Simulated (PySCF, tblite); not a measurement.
# SiH₄O: bond homolysis, part 2 of 3

tblite 0.8.0 and PySCF 2.14.0. Atoms count from 0. Earlier steps stand in the parts before.

## 12. Optimising the geometry with GFN2-xTB

This step treats SiH3O radical, labelled `[O][SiH3]` (the label fixes atoms and charge, not where charge and spin sit).

What the job is given:

```
{"job": {"kind": "relax", "xc": "GFN2-xTB", "basis": "xTB"}, "charge": 0, "multiplicity": 2}
O      1.163300    -0.509700    -0.365600
Si    -0.403000     0.037900    -0.036100
H     -0.706100    -0.135200     1.442000
H     -1.317300    -0.792200    -0.847300
H     -0.582300     1.467900    -0.357700
```

What it wrote:

```text
step      E/eV     max force
  0    -197.79313    4.547
  1    -198.21758    1.512
  2    -198.21786    2.064
  3    -198.25085    0.359
  4    -198.25473    0.278
  5    -198.26186    0.194
  6    -198.26290    0.155
  7    -198.26876    0.168
  8    -198.26932    0.097
  9    -198.26982    0.053
 10    -198.26993    0.045
 11    -198.27002    0.032
 12    -198.27011    0.041
 13    -198.27029    0.064
 14    -198.27045    0.061
 15    -198.27054    0.027
 16    -198.27055    0.005
```

Relaxation path:

```csv
step,energy from step 0 (eV),largest force (eV/Å)
0,0.0000,4.5471
1,-0.4245,1.5116
2,-0.4247,2.0643
3,-0.4577,0.3588
4,-0.4616,0.2783
5,-0.4687,0.1937
6,-0.4698,0.1546
7,-0.4756,0.1675
8,-0.4762,0.0970
9,-0.4767,0.0527
10,-0.4768,0.0445
11,-0.4769,0.0322
12,-0.4770,0.0410
13,-0.4772,0.0641
14,-0.4773,0.0606
15,-0.4774,0.0275
16,-0.4774,0.0055
```

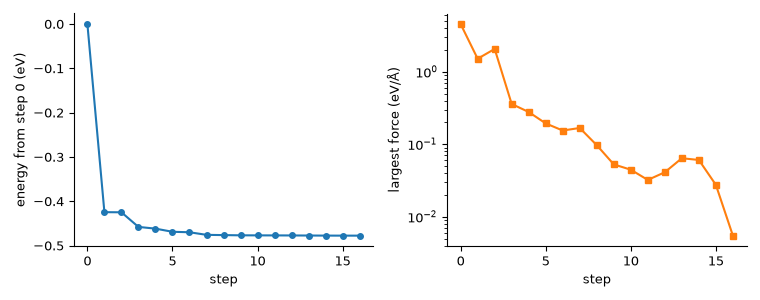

Energy and largest force along the relaxation.

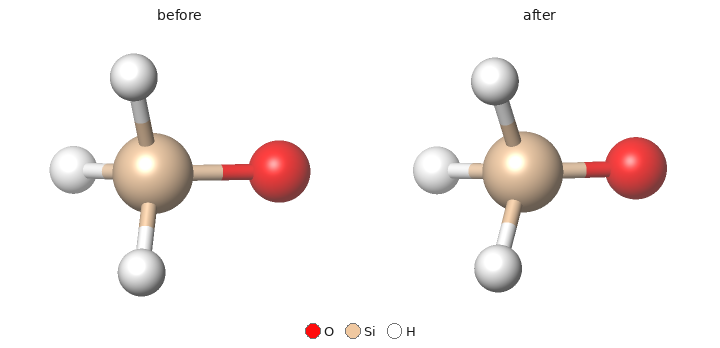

The geometry before (left) and after (right).

Close pairs (by a distance rule), those that changed most:

| bond | before (Å) | after (Å) | change (Å) |
| --- | --- | --- | --- |
| O0–Si1 | 1.692 | 1.530 | -0.161 |
| Si1–H2 | 1.519 | 1.493 | -0.026 |
| Si1–H4 | 1.477 | 1.494 | +0.018 |
| Si1–H3 | 1.478 | 1.493 | +0.015 |

The end geometry stands in the next job.

## 13. Infrared spectrum with GFN2-xTB

What the job is given:

```
{"job": {"kind": "ir", "xc": "GFN2-xTB", "basis": "xTB"}, "charge": 0, "multiplicity": 2}
O      1.128060    -0.455964    -0.337409
Si    -0.306045    -0.009242    -0.045156
H     -0.723064    -0.141426     1.382085
H     -1.358667    -0.748673    -0.802560
H     -0.585703     1.423974    -0.361673
```

What it wrote:

```text
mode    cm-1     km/mol
  1     163.9     85.82
  2     191.0     74.22
  3     519.3     50.08
  4     523.6     52.47
  5     695.8     13.89
  6    1222.6     21.93
  7    1872.8     15.63
  8    1883.7     15.03
  9    2005.0      0.00
ZPE 54.296  H(298)-E 68.791  G(298)-E -9.874 kJ/mol  S 263.84 J/(mol K)
```

The strongest bands and the atoms that carry them (share of the mass-weighted mode):

```csv
cm⁻¹,km/mol,atoms
164,85.8,"H4 44 %, H2 19 %, H3 17 %, Si1 15 %"
191,74.2,"H3 36 %, H2 34 %, Si1 16 %, H4 10 %"
519,50.1,"H4 48 %, H2 24 %, H3 23 %"
524,52.5,"H3 40 %, H2 39 %, H4 16 %"
696,13.9,"H3 32 %, H2 32 %, H4 30 %"
1223,21.9,"O0 66 %, Si1 33 %"
1873,15.6,"H4 68 %, H2 15 %, H3 15 %"
1884,15.0,"H3 48 %, H2 48 %"
```

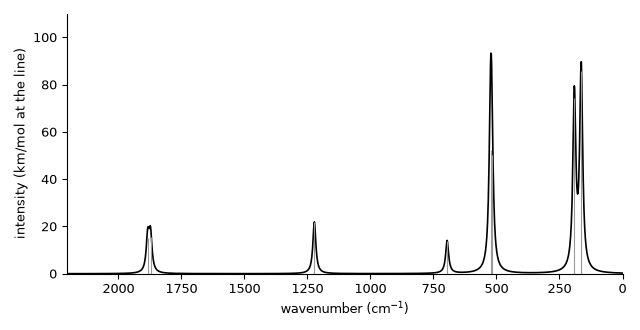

The infrared spectrum from these modes, unscaled. Lines are broadened to a width of 14 cm⁻¹ (Lorentzian).

## 14. Geometry optimisation at PBE0-D3(BJ)/def2-SVP

This step treats SiH₃O radical, labelled `[O][SiH3]` (the label fixes atoms and charge, not where charge and spin sit).

What the job is given:

```
{"job": {"xc": "PBE0", "basis": "def2-SVP", "d3": "d3bj", "grid": 1, "kind": "geom"}, "charge": 0, "multiplicity": 2}
O      1.128060    -0.455964    -0.337409
Si    -0.306045    -0.009242    -0.045156
H     -0.723064    -0.141426     1.382085
H     -1.358667    -0.748673    -0.802560
H     -0.585703     1.423974    -0.361673
```

What it wrote:

```text
step   0  E = -366.07825259  max force = 0.118248
step   1  E = -366.09349677  max force = 0.023761
step   2  E = -366.09215214  max force = 0.031122
step   3  E = -366.09605399  max force = 0.005403
step   4  E = -366.09514149  max force = 0.010585
step   5  E = -366.09619608  max force = 0.004170
step   6  E = -366.09628192  max force = 0.003010
step   7  E = -366.09591297  max force = 0.009358
step   8  E = -366.09627018  max force = 0.003390
step   9  E = -366.09632678  max force = 0.000939
step  10  E = -366.09633069  max force = 0.000420
optimisation converged
```

Wall time 12 s (1 thread of Arm Neoverse V1, shared host).

Relaxation path: (the energy doesn't fall at every step)

| step | energy from step 0 (eV) | largest force component (eV/Å) |
| --- | --- | --- |
| 0 | 0.0000 | 6.0806 |
| 1 | -0.4148 | 1.2218 |
| 2 | -0.3782 | 1.6004 |
| 3 | -0.4844 | 0.2778 |
| 4 | -0.4596 | 0.5443 |
| 5 | -0.4883 | 0.2144 |
| 6 | -0.4906 | 0.1548 |
| 7 | -0.4806 | 0.4812 |
| 8 | -0.4903 | 0.1743 |
| 9 | -0.4918 | 0.0483 |
| 10 | -0.4919 | 0.0216 |

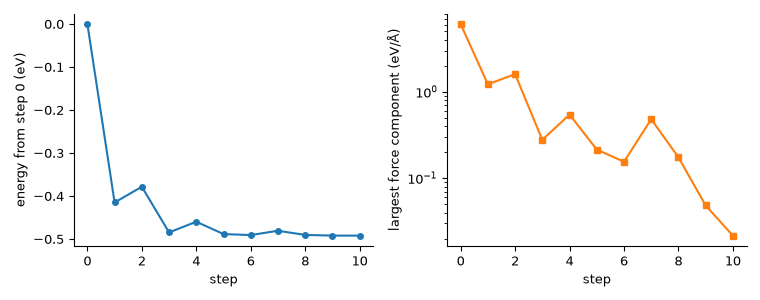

Energy and force, step by step.

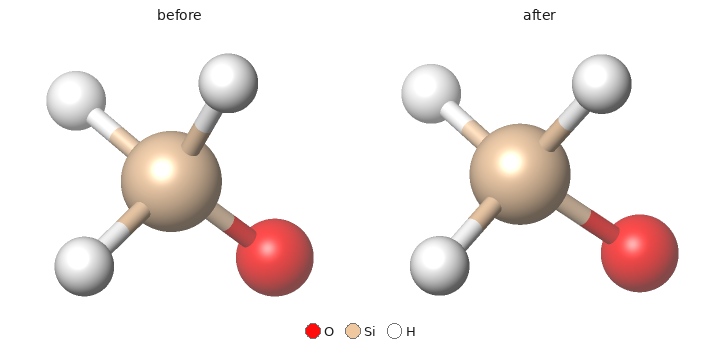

The geometry before (left) and after (right).

Distances of close pairs at the start and the end, largest changes first:

```csv
bond,before (Å),after (Å),change (Å)
O0–Si1,1.530,1.678,+0.148
Si1–H4,1.494,1.500,+0.005
Si1–H2,1.493,1.492,-0.001
Si1–H3,1.493,1.492,-0.001
```

The end geometry stands in the next job.

| at the end point | value |
| --- | --- |
| point group (found at 0.08 Å tolerance) | Cs |
| rotational constants (GHz, main isotopes) | 84.219, 14.414, 14.398 |
| dipole moment (D) | 1.68 |
| ⟨S²⟩ | 0.754 |

## 15. Harmonic vibrations (SiH₃O radical, [O][SiH3]): PBE0-D3(BJ)/def2-SVP

What the job is given:

```
{"job": {"xc": "PBE0", "basis": "def2-SVP", "d3": "d3bj", "grid": 2, "kind": "hessian"}, "charge": 0, "multiplicity": 2}
O      1.168869    -0.421492    -0.356045
Si    -0.421698    -0.012972    -0.009453
H     -0.747294    -0.143832     1.440486
H     -1.405705    -0.777423    -0.830468
H     -0.435485     1.432004    -0.410065
```

What it wrote:

```text
coarse grid: 4576 points
cycle   1  E = -365.7753058221  dE =  8.580e-02  |g| = 6.542e-01  |ddm| = 1.409e+00
cycle   2  E = -363.6167031787  dE =  2.159e+00  |g| = 2.070e+00  |ddm| = 4.109e+00
cycle   3  E = -366.0124757317  dE = -2.396e+00  |g| = 2.400e-01  |ddm| = 3.707e+00
cycle   4  E = -366.0376047702  dE = -2.513e-02  |g| = 1.083e-01  |ddm| = 2.039e-01
cycle   5  E = -366.0444532001  dE = -6.848e-03  |g| = 1.766e-02  |ddm| = 1.386e-01
cycle   6  E = -366.0446994457  dE = -2.462e-04  |g| = 5.576e-03  |ddm| = 3.425e-02
cycle   7  E = -366.0447209811  dE = -2.154e-05  |g| = 1.042e-03  |ddm| = 7.303e-03
cycle   8  E = -366.0447232658  dE = -2.285e-06  |g| = 5.317e-04  |ddm| = 2.947e-03
final grid: 39256 points
cycle   9  E = -366.0963585898  dE = -2.530e-06  |g| = 3.154e-03  |ddm| = 6.363e-03
cycle  10  E = -366.0963537988  dE =  4.791e-06  |g| = 4.615e-03  |ddm| = 6.427e-03
cycle  11  E = -366.0963629454  dE = -9.147e-06  |g| = 1.275e-04  |ddm| = 3.966e-03
cycle  12  E = -366.0963629873  dE = -4.189e-08  |g| = 8.119e-05  |ddm| = 3.508e-04
cycle  13  E = -366.0963630094  dE = -2.203e-08  |g| = 3.843e-05  |ddm| = 2.946e-04
cycle  14  E = -366.0963630209  dE = -1.155e-08  |g| = 3.163e-05  |ddm| = 2.124e-04
cycle  15  E = -366.0963630335  dE = -1.255e-08  |g| = 2.754e-05  |ddm| = 2.670e-04
cycle  16  E = -366.0963630478  dE = -1.433e-08  |g| = 2.478e-05  |ddm| = 3.441e-04
cycle  17  E = -366.0963630688  dE = -2.103e-08  |g| = 2.049e-05  |ddm| = 5.838e-04
cycle  18  E = -366.0963631013  dE = -3.251e-08  |g| = 1.024e-05  |ddm| = 1.393e-03
cycle  19  E = -366.0963631091  dE = -7.757e-09  |g| = 3.188e-06  |ddm| = 9.514e-04
cycle  20  E = -366.0963631092  dE = -1.438e-10  |g| = 1.752e-06  |ddm| = 1.217e-04
cycle  21  E = -366.0963631092  dE = -4.036e-12  |g| = 4.146e-07  |ddm| = 2.174e-05
converged SCF energy = -366.0963631092

mode    cm-1
  1     519.5
  2     562.7
  3     835.9
  4     882.8
  5     903.9
  6     992.1
  7    2197.6
  8    2241.3
  9    2244.6
ZPE 68.069  H(298)-E 79.586  G(298)-E 3.473 kJ/mol  S 255.28 J/(mol K)
```

It took 15 s on 1 thread of Arm Neoverse V1, shared host; peak memory 0.65 GiB.

Zero-point energy 68.07 kJ/mol (xTB gave 54.30).

## 16. Single point (SiH3O radical, [O][SiH3]): PBE0-D3(BJ)/def2-TZVP

Geometry: PBE0-D3(BJ)/def2-SVP.

What the job is given:

```
{"job": {"kind": "sp", "xc": "PBE0", "basis": "def2-TZVP", "d3": "d3bj", "grid": 2}, "charge": 0, "multiplicity": 2}
O      1.168869    -0.421492    -0.356045
Si    -0.421698    -0.012972    -0.009453
H     -0.747294    -0.143832     1.440486
H     -1.405705    -0.777423    -0.830468
H     -0.435485     1.432004    -0.410065
```

What it wrote:

```text
coarse grid: 4576 points
cycle   1  E = -366.0340469977  dE =  7.765e-02  |g| = 6.661e-01  |ddm| = 1.129e+00
cycle   2  E = -363.9347965851  dE =  2.099e+00  |g| = 2.079e+00  |ddm| = 2.795e+00
cycle   3  E = -366.2669437506  dE = -2.332e+00  |g| = 2.417e-01  |ddm| = 2.581e+00
cycle   4  E = -366.2898738241  dE = -2.293e-02  |g| = 1.165e-01  |ddm| = 1.334e-01
cycle   5  E = -366.2974025793  dE = -7.529e-03  |g| = 2.226e-02  |ddm| = 9.037e-02
cycle   6  E = -366.2977636496  dE = -3.611e-04  |g| = 7.124e-03  |ddm| = 2.863e-02
cycle   7  E = -366.2977958029  dE = -3.215e-05  |g| = 1.438e-03  |ddm| = 5.361e-03
cycle   8  E = -366.2977987268  dE = -2.924e-06  |g| = 7.853e-04  |ddm| = 2.448e-03
final grid: 39256 points
cycle   9  E = -366.2979890145  dE = -5.101e-06  |g| = 3.578e-03  |ddm| = 4.520e-03
cycle  10  E = -366.2979829719  dE =  6.043e-06  |g| = 5.315e-03  |ddm| = 4.412e-03
cycle  11  E = -366.2979937807  dE = -1.081e-05  |g| = 2.792e-04  |ddm| = 2.815e-03
cycle  12  E = -366.2979938517  dE = -7.108e-08  |g| = 1.134e-04  |ddm| = 2.919e-04
cycle  13  E = -366.2979938898  dE = -3.806e-08  |g| = 6.384e-05  |ddm| = 2.706e-04
cycle  14  E = -366.2979939118  dE = -2.198e-08  |g| = 4.689e-05  |ddm| = 2.209e-04
cycle  15  E = -366.2979939285  dE = -1.673e-08  |g| = 4.087e-05  |ddm| = 1.943e-04
cycle  16  E = -366.2979939508  dE = -2.231e-08  |g| = 3.660e-05  |ddm| = 2.919e-04
cycle  17  E = -366.2979939766  dE = -2.579e-08  |g| = 3.277e-05  |ddm| = 3.748e-04
cycle  18  E = -366.2979940240  dE = -4.738e-08  |g| = 2.346e-05  |ddm| = 8.666e-04
cycle  19  E = -366.2979940620  dE = -3.798e-08  |g| = 9.994e-06  |ddm| = 1.303e-03
cycle  20  E = -366.2979940660  dE = -4.008e-09  |g| = 4.193e-06  |ddm| = 5.198e-04
converged SCF energy = -366.2979940660
```

Run time: 2.3 s. Hardware: 1 thread of Arm Neoverse V1, shared host.

## 17. Bond homolysis: PBE0-D3(BJ)/def2-TZVP

This step combines the energies above: geometries from PBE0-D3(BJ)/def2-SVP, zero-point and thermal terms from PBE0-D3(BJ)/def2-SVP.

What the job is given:

```
{"job": {"kind": "bd", "cap": 8, "geom": {"xc": "PBE0", "basis": "def2-SVP", "d3": "d3bj", "grid": 1}, "hess": 1, "level": {"xc": "PBE0", "basis": "def2-TZVP", "d3": "d3bj"}}, "charge": 0, "multiplicity": 1}
O      1.147100    -0.503583    -0.360354
Si    -0.392260     0.029204    -0.013096
H      1.872152    -0.058344     0.086546
H     -0.723548    -0.127605     1.438836
H     -1.314831    -0.806825    -0.826649
H     -0.579125     1.471773    -0.369080
```

Output (the driver's rows laid out field by field):

```text
homolysis bond by bond, PBE0-D3(BJ)/def2-TZVP // PBE0-D3(BJ)/def2-SVP

row 1
  atoms                   1 3
  elements                Si H
  length                  1.4975
  fragments               formula H3OSi, charge 0, multiplicity 2, smiles O[SiH2], kept yes, pieces 1, point_group C1, largest_spin Si 0.845; formula H, charge 0, multiplicity 2, smiles [H], kept yes, pieces 1
  electronic              386.5
  zero_kelvin             361.3
  enthalpy                367.01
  free_energy             332.65

row 2
  atoms                   0 2
  elements                O H
  length                  0.9611
  fragments               formula H3OSi, charge 0, multiplicity 2, smiles [O][SiH3], kept yes, pieces 1, point_group Cs, largest_spin O 0.948; formula H, charge 0, multiplicity 2, smiles [H], kept yes, pieces 1
  electronic              499.4
  zero_kelvin             466.31
  enthalpy                471.48
  free_energy             437.82

row 3
  atoms                   0 1
  elements                O Si
  length                  1.6656
  fragments               formula HO, charge 0, multiplicity 2, smiles [OH], kept yes, pieces 1, point_group Cinfv, largest_spin O 1.027; formula H3Si, charge 0, multiplicity 2, smiles [SiH3], kept yes, pieces 1, point_group C3v, largest_spin Si 1.006
  electronic              508.66
  zero_kelvin             485.48
  enthalpy                492.04
  free_energy             449.06
```

Wall time 75 s (1 thread of Arm Neoverse V1, shared host); peak memory 0.44 GiB.

Some single points behind these values are not shown above.

Dissociation energies (kJ/mol, gas phase, 298 K for the thermal columns):

| bond | fragments | electronic | enthalpy | free energy |
| --- | --- | --- | --- | --- |
| Si1–H3 | O[SiH2] + [H] | 386.5 | 367.0 | 332.6 |
| O0–H2 | [O][SiH3] + [H] | 499.4 | 471.5 | 437.8 |
| O0–Si1 | [OH] + [SiH3] | 508.7 | 492.0 | 449.1 |

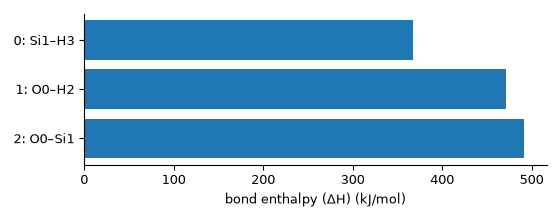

Dissociation energies, as enthalpies.

## 18. Single point (SiH₄O): wavefunction

Geometry: PBE0-D3(BJ)/def2-SVP.

What the job is given:

```
{"job": {"kind": "sp", "xc": "CCSD(T)", "basis": "ma-def2-TZVP", "grid": 2}, "charge": 0, "multiplicity": 1}
O      1.147100    -0.503583    -0.360354
Si    -0.392260     0.029204    -0.013096
H      1.872152    -0.058344     0.086546
H     -0.723548    -0.127605     1.438836
H     -1.314831    -0.806825    -0.826649
H     -0.579125     1.471773    -0.369080
```

With the program's defaults for keys left out, this is: wavefunction single point, frozen core, gas phase.

What it wrote:

```text
final grid: 44624 points
cycle   1  E = -366.1497546598  dE = -1.957e-01  |g| = 5.063e-01  |ddm| = 1.580e+00
cycle   2  E = -366.1903797713  dE = -4.063e-02  |g| = 3.137e-01  |ddm| = 3.992e-01
cycle   3  E = -366.2070055666  dE = -1.663e-02  |g| = 4.230e-02  |ddm| = 1.436e-01
cycle   4  E = -366.2076207870  dE = -6.152e-04  |g| = 7.779e-03  |ddm| = 4.323e-02
cycle   5  E = -366.2076485910  dE = -2.780e-05  |g| = 1.430e-03  |ddm| = 1.012e-02
cycle   6  E = -366.2076498560  dE = -1.265e-06  |g| = 3.927e-04  |ddm| = 2.368e-03
cycle   7  E = -366.2076499569  dE = -1.009e-07  |g| = 1.017e-04  |ddm| = 7.472e-04
cycle   8  E = -366.2076499639  dE = -7.004e-09  |g| = 2.228e-05  |ddm| = 1.861e-04
converged SCF energy = -366.2076499639
E(HF, exact integrals) = -366.2076896395
E(MP2) = -366.5718304888
E(CCSD) = -366.5978120371
E(CCSD(T)) = -366.6094666492
T1 diagnostic = 0.0111
```

Wall time 19 s (1 thread of Arm Neoverse V1, shared host); peak memory 0.76 GiB.

## 19. Single point (SiH₃O radical, O[SiH2]): wavefunction

Geometry: PBE0-D3(BJ)/def2-SVP.

What the job is given:

```
{"job": {"kind": "sp", "xc": "CCSD(T)", "basis": "ma-def2-TZVP", "grid": 2}, "charge": 0, "multiplicity": 2}
O      1.150949    -0.516498    -0.333131
Si    -0.399111     0.029351    -0.031031
H      1.862117    -0.046546     0.112706
H     -1.300269    -0.809540    -0.877580
H     -0.563244     1.482394    -0.390467
```

Level: wavefunction single point, frozen core, gas phase.

What it wrote:

```text
final grid: 39256 points
cycle   1  E = -365.5158726795  dE = -1.371e-01  |g| = 3.589e-01  |ddm| = 1.149e+00
cycle   2  E = -365.5623483845  dE = -4.648e-02  |g| = 2.295e-01  |ddm| = 3.430e-01
cycle   3  E = -365.5816822984  dE = -1.933e-02  |g| = 3.998e-02  |ddm| = 1.161e-01
cycle   4  E = -365.5836084592  dE = -1.926e-03  |g| = 1.187e-02  |ddm| = 6.789e-02
cycle   5  E = -365.5838897867  dE = -2.813e-04  |g| = 4.156e-03  |ddm| = 2.873e-02
cycle   6  E = -365.5839314507  dE = -4.166e-05  |g| = 1.615e-03  |ddm| = 1.094e-02
cycle   7  E = -365.5839377737  dE = -6.323e-06  |g| = 6.540e-04  |ddm| = 4.324e-03
cycle   8  E = -365.5839388088  dE = -1.035e-06  |g| = 2.084e-04  |ddm| = 1.882e-03
cycle   9  E = -365.5839389099  dE = -1.011e-07  |g| = 7.252e-05  |ddm| = 5.600e-04
cycle  10  E = -365.5839389227  dE = -1.277e-08  |g| = 2.738e-05  |ddm| = 2.611e-04
cycle  11  E = -365.5839389245  dE = -1.797e-09  |g| = 8.058e-06  |ddm| = 1.158e-04
converged SCF energy = -365.5839389245
E(HF, exact integrals) = -365.5839768673
E(MP2) = -365.9252763187
E(CCSD) = -365.9469707706
E(CCSD(T)) = -365.9587851183
T1 diagnostic = 0.0218
```

Run time: 76 s. Hardware: 1 thread of Arm Neoverse V1, shared host; peak memory 2.9 GiB.

## 20. Single point (SiH3O radical, [O][SiH3]): wavefunction

Geometry: PBE0-D3(BJ)/def2-SVP.

What the job is given:

```
{"job": {"kind": "sp", "xc": "CCSD(T)", "basis": "ma-def2-TZVP", "grid": 2}, "charge": 0, "multiplicity": 2}
O      1.168869    -0.421492    -0.356045
Si    -0.421698    -0.012972    -0.009453
H     -0.747294    -0.143832     1.440486
H     -1.405705    -0.777423    -0.830468
H     -0.435485     1.432004    -0.410065
```

Method: wavefunction single point, frozen core, gas phase.

What it wrote:

```text
final grid: 39256 points
cycle   1  E = -365.2827549109  dE = -1.711e-01  |g| = 5.433e-01  |ddm| = 1.072e+00
cycle   2  E = -365.3429662636  dE = -6.021e-02  |g| = 6.528e-01  |ddm| = 6.766e-01
cycle   3  E = -365.5194675232  dE = -1.765e-01  |g| = 1.442e-01  |ddm| = 3.470e-01
cycle   4  E = -365.5528995677  dE = -3.343e-02  |g| = 6.655e-02  |ddm| = 1.512e-01
cycle   5  E = -365.5642695971  dE = -1.137e-02  |g| = 2.045e-02  |ddm| = 1.097e-01
cycle   6  E = -365.5649420494  dE = -6.725e-04  |g| = 1.502e-02  |ddm| = 2.766e-02
cycle   7  E = -365.5653036105  dE = -3.616e-04  |g| = 5.433e-03  |ddm| = 2.346e-02
cycle   8  E = -365.5653705077  dE = -6.690e-05  |g| = 2.355e-03  |ddm| = 1.403e-02
cycle   9  E = -365.5653861942  dE = -1.569e-05  |g| = 1.581e-03  |ddm| = 4.878e-03
cycle  10  E = -365.5653973056  dE = -1.111e-05  |g| = 1.129e-03  |ddm| = 4.069e-03
cycle  11  E = -365.5654063309  dE = -9.025e-06  |g| = 6.570e-04  |ddm| = 4.378e-03
cycle  12  E = -365.5654096654  dE = -3.335e-06  |g| = 2.738e-04  |ddm| = 3.371e-03
cycle  13  E = -365.5654100870  dE = -4.216e-07  |g| = 7.369e-05  |ddm| = 1.391e-03
cycle  14  E = -365.5654101062  dE = -1.917e-08  |g| = 3.851e-05  |ddm| = 2.359e-04
cycle  15  E = -365.5654101116  dE = -5.419e-09  |g| = 3.289e-05  |ddm| = 7.100e-05
converged SCF energy = -365.5654101116
E(HF, exact integrals) = -365.5654471989
E(MP2) = -365.8708789459
E(CCSD) = -365.9072539744
E(CCSD(T)) = -365.9170834885
T1 diagnostic = 0.0293
```

Wall time 98 s (1 thread of Arm Neoverse V1, shared host); peak memory 2.9 GiB.

## 21. Single point (SiH3 radical): wavefunction

Geometry: PBE0-D3(BJ)/def2-SVP.

What the job is given:

```
{"job": {"kind": "sp", "xc": "CCSD(T)", "basis": "ma-def2-TZVP", "grid": 2}, "charge": 0, "multiplicity": 2}
Si    -0.426732     0.052698    -0.007313
H     -0.712774    -0.134843     1.447149
H     -1.291298    -0.828261    -0.849243
H     -0.559522     1.486236    -0.407043
```

Method: wavefunction single point, frozen core, gas phase.

What it wrote:

```text
final grid: 28048 points
cycle   1  E = -290.6106069788  dE = -3.498e-01  |g| = 1.368e-01  |ddm| = 9.275e-01
cycle   2  E = -290.6325880107  dE = -2.198e-02  |g| = 4.759e-02  |ddm| = 1.846e-01
cycle   3  E = -290.6358041716  dE = -3.216e-03  |g| = 1.890e-02  |ddm| = 7.502e-02
cycle   4  E = -290.6364447850  dE = -6.406e-04  |g| = 6.156e-03  |ddm| = 3.521e-02
cycle   5  E = -290.6365405582  dE = -9.577e-05  |g| = 2.258e-03  |ddm| = 1.473e-02
cycle   6  E = -290.6365544431  dE = -1.388e-05  |g| = 6.726e-04  |ddm| = 6.992e-03
cycle   7  E = -290.6365556081  dE = -1.165e-06  |g| = 1.802e-04  |ddm| = 2.105e-03
cycle   8  E = -290.6365556924  dE = -8.426e-08  |g| = 5.744e-05  |ddm| = 4.975e-04
cycle   9  E = -290.6365557026  dE = -1.024e-08  |g| = 2.047e-05  |ddm| = 2.529e-04
cycle  10  E = -290.6365557038  dE = -1.206e-09  |g| = 7.096e-06  |ddm| = 7.805e-05
converged SCF energy = -290.6365557038
E(HF, exact integrals) = -290.6365552476
E(MP2) = -290.7437864559
E(CCSD) = -290.7713429229
E(CCSD(T)) = -290.7745759845
T1 diagnostic = 0.0217
```

It took 4.2 s on 1 thread of Arm Neoverse V1, shared host; peak memory 0.64 GiB.

[end of part 2 of 3]
